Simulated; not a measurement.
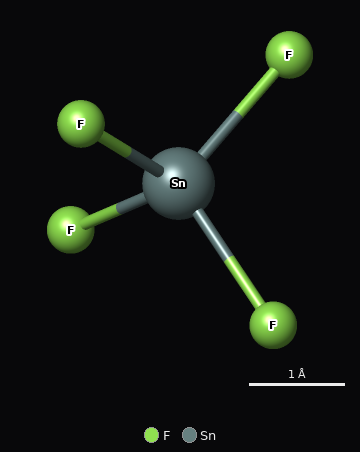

*The structure as given in the input (ball-and-stick view, seen at a tilt). Sticks mark near contacts.*

Bond lengths as drawn: F–Sn 1.88 Å.

## SnF₄: single-point calculation

System: SnF₄, multiplicity 3, SMILES [F][Sn]([F])([F])[F].
Method: CCSD/def2-SVP, UHF, core potentials def2-SVP.

The run did not end well. The geometry is that of the parent species in another charge or spin state. The geometry comes from this level: PBE0-D4/def2-TZVP.

Input file:
```yaml
crystal:
  periodic: [false, false, false]
  atoms:
    - {symbol: F, position_ang: [0.130300, -0.871400, 1.656700]}
    - {symbol: Sn, position_ang: [0.009900, -0.014700, -0.008300]}
    - {symbol: F, position_ang: [-1.285400, 1.340000, 0.078100]}
    - {symbol: F, position_ang: [-0.477600, -1.263800, -1.320800]}
    - {symbol: F, position_ang: [1.672500, 0.736200, -0.447200]}
basis:
  gaussian:
    orbitals: def2-SVP
magnetization:
  spin_polarized: true
  initial_magnetization: 2
correlation:
  method: ccsd
  frozen_orbitals: {F: 1, Sn: 4}
accuracy: high
scf:
  omitted_lower_state_checks: [cluster_reference, increment]
```

Machine: 1 thread of Arm Neoverse V1, 24 GiB of memory available, shared host.

Run as:
```bash
dft run molecule.yaml --threads 1 --pin off --max-ram 3480MiB --events-out events.jsonl --progress --plain --runs-dir runs
```

Output:
```
Functional definition: HF
  name "HF"
  exchange = exact_x
  correlation = 0
these checks for a lower state are left out or cut short: cluster_reference, increment
1743 factors; integrals over basis functions are off by at most 3.2e-9 eV
mean field evaluation 1: about -16610.1524 eV, gradient 2.5e1 eV
mean field evaluation 2: about -16610.3270 eV, gradient 2.6e1 eV
mean field evaluation 4: about -16612.9215 eV, gradient 2.7e0 eV
mean field evaluation 8: about -16613.0799 eV, gradient 1.6e0 eV
mean field evaluation 16: about -16615.3680 eV, gradient 1.5e-1 eV
mean field evaluation 32: about -16615.3828 eV, gradient 3.6e-4 eV
mean field evaluation 64: about -16615.3828 eV, gradient 7.9e-2 eV
mean field evaluation 96: about -16615.3725 eV, gradient 1.6e0 eV
mean field evaluation 128: about -16615.3834 eV, gradient 1.4e-5 eV
mean field evaluation 160: about -16615.3512 eV, gradient 2.3e-1 eV
mean field evaluation 192: about -16603.8991 eV, gradient 3.4e1 eV
mean field evaluation 224: about -16615.3834 eV, gradient 4.7e-4 eV
mean field evaluation 256: about -16613.1117 eV, gradient 8.9e-2 eV
mean field evaluation 288: about -16615.3826 eV, gradient 1.4e-1 eV
mean field evaluation 320: about -16615.3832 eV, gradient 1.2e-1 eV
mean field evaluation 352: about -16615.3821 eV, gradient 6.9e-1 eV
mean field evaluation 384: about -16615.2447 eV, gradient 6.0e0 eV
mean field -16615.38342898 eV, -610.6040787036 hartree, gradient 1.4e-8 eV, S^2 2.011920; 15 other end points of the search recorded, 0 dependent functions left out
8 core orbitals not correlated: weight in the atoms' cores, before any rotation towards them, 1.000 or more for the frozen orbitals, at most 0.000 for the correlated occupied ones
reference -16615.38342898 eV, -610.6040787036 hartree; 22, 20 occupied and 52, 54 virtual orbitals, 1743 factors
second order -21.87253148 eV of doubles, -0.00000000 eV of singles
cycle   1  -21.66939289 eV  change    2.0e-1 eV  update   1.3e-1
cycle   2  -22.13829699 eV  change   -4.7e-1 eV  update   4.1e-2
cycle   3  -22.27705942 eV  change   -1.4e-1 eV  update   2.8e-2
cycle   4  -22.29383154 eV  change   -1.7e-2 eV  update   1.4e-2
cycle   5  -22.29021158 eV  change    3.6e-3 eV  update   1.3e-2
cycle   6  -22.29837647 eV  change   -8.2e-3 eV  update   1.1e-2
cycle   7  -22.31212631 eV  change   -1.4e-2 eV  update   6.8e-3
cycle   8  -22.31694196 eV  change   -4.8e-3 eV  update   3.0e-3
cycle   9  -22.31693781 eV  change    4.2e-6 eV  update   1.8e-3
cycle  10  -22.31789886 eV  change   -9.6e-4 eV  update   1.5e-3
```

What the run reported:

```json
{"quantity": "outcome", "value": "stopped at the time limit"}
{"quantity": "wall time", "value": "3.8 min"}
{"quantity": "peak memory", "value": "0.98 GiB"}
```

What went wrong:

The run was cut off by its time limit, so the output is incomplete.
